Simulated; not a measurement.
# C2H3FGeO: vertical energies of changing the electron count in Python

Aim: vertical energies of changing the electron count, for C2H3FGeO, run from a script. SMILES: FC1=[C]([GeH3])O1.

All numbers are computed with the Python package of the program. Level of theory: B3LYP/6-31G*.

### 1 The structure

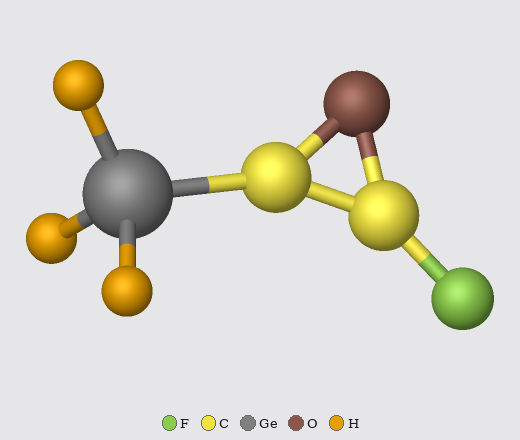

The structure that the script starts from, seen from a chosen angle (fluorine green, carbon yellow, germanium grey, oxygen brown, hydrogen amber).

The script holds or builds the structure itself.

### 2 Script

c2h3fgeo_ip.py

```python
"""Vertical ionisation energy of C2H3FGeO."""

import dft

BASIS_SET = "6-31G*"
FUNCTIONAL = "B3LYP"


def energy(molecule, charge=0, unpaired=0):
    calc = (
        molecule.calculation()
        .basis(gaussian=BASIS_SET)
        .functional(FUNCTIONAL)
    )
    if charge:
        calc = calc.charge(charge)
    if unpaired:
        calc = calc.spin("collinear", total=unpaired)
    return calc.run().report["free_energy_ev"]

geometry_ang = [
    ("F", [-0.0873, -1.0634, 2.7807]),
    ("C", [0.5021, -0.7821, 1.5994]),
    ("C", [0.4608, -0.2868, 0.3236]),
    ("Ge", [-0.3764, 0.566, -1.1048]),
    ("O", [1.6408, -0.8715, 0.8117]),
    ("H", [-1.5286, 1.5221, -0.5227]),
    ("H", [0.5738, 1.3698, -1.9618]),
    ("H", [-1.0931, -0.5112, -1.982]),
]
geometry = dft.Crystal.molecule()
for symbol, xyz in geometry_ang:
    geometry = geometry.atom(symbol, xyz)

# total-energy differences at one geometry
parent = energy(geometry, 0, 0)
cation = energy(geometry, 1, 1)
print(f"E(N)   = {parent:.5f} eV")
print(f"E(N-1) = {cation:.5f} eV  (1 unpaired)")
print(f"vertical ionisation energy {cation - parent:.3f} eV")
```

### 3 The calls as engine input

The package turns the script's settings into the engine's input (first run):

```yaml
crystal:
  periodic: [false, false, false]
  atoms:
    - { symbol: F, position_ang: [-0.0873, -1.0634, 2.7807] }
    - { symbol: C, position_ang: [0.5021, -0.7821, 1.5994] }
    - { symbol: C, position_ang: [0.4608, -0.2868, 0.3236] }
    - { symbol: Ge, position_ang: [-0.3764, 0.566, -1.1048] }
    - { symbol: O, position_ang: [1.6408, -0.8715, 0.8117] }
    - { symbol: H, position_ang: [-1.5286, 1.5221, -0.5227] }
    - { symbol: H, position_ang: [0.5738, 1.3698, -1.9618] }
    - { symbol: H, position_ang: [-1.0931, -0.5112, -1.982] }
basis:
  gaussian:
    orbitals: "6-31G*"
hamiltonian:
  xc: b3lyp
```

### 4 The run

Started as:

```bash
> python c2h3fgeo_ip.py
```

Output:

```text
E(N)   = -63392.34151 eV
E(N-1) = -63384.84854 eV  (1 unpaired)
vertical ionisation energy 7.493 eV
```

Wall time 12 s (1 thread of Arm Neoverse V1, shared host); peak memory 0.35 GiB.

### 5 Inputs of later runs

The engine's inputs for the other runs:

Run 2, against run 1:

```diff
@@ -16,0 +17,4 @@
+magnetization:
+  spin_polarized: true
+  initial_magnetization: 1.0
+total_charge: 1.0
```

### 6 The engine's runs

From the records of these 2 runs:

```csv
run,system,unpaired or total moment,energy (eV),<S²>,SCF cycles,CPU time (s)
1,C2H3FGeO,not set,-63392.3415,0.00,18,3.9
2,"C2H3FGeO, charge +1",1,-63384.8485,0.75,24,7.4
```

Totals carry meaning only in balanced differences at one level of theory.

### 7 Results

| quantity | value |
| --- | --- |
| vertical ionisation energy | 7.493 eV |
| runs compared | 2 |

In words: The ionisation energy is a difference of two total energies at the neutral geometry. At this unrelaxed geometry removing an electron costs 7.49 eV. Caveats:
- The geometry is a force-field or estimated start, not a minimum of this method, and the basis set is short of its limit. All parts are taken at fixed geometry, without zero-point energy. At an unrelaxed start these energies can be a whole eV from those at the minimum, and a small affinity can change sign.
- b3lyp holds the VWN-RPA fit, as in Gaussian; the form of ORCA and Turbomole is b3lyp5.
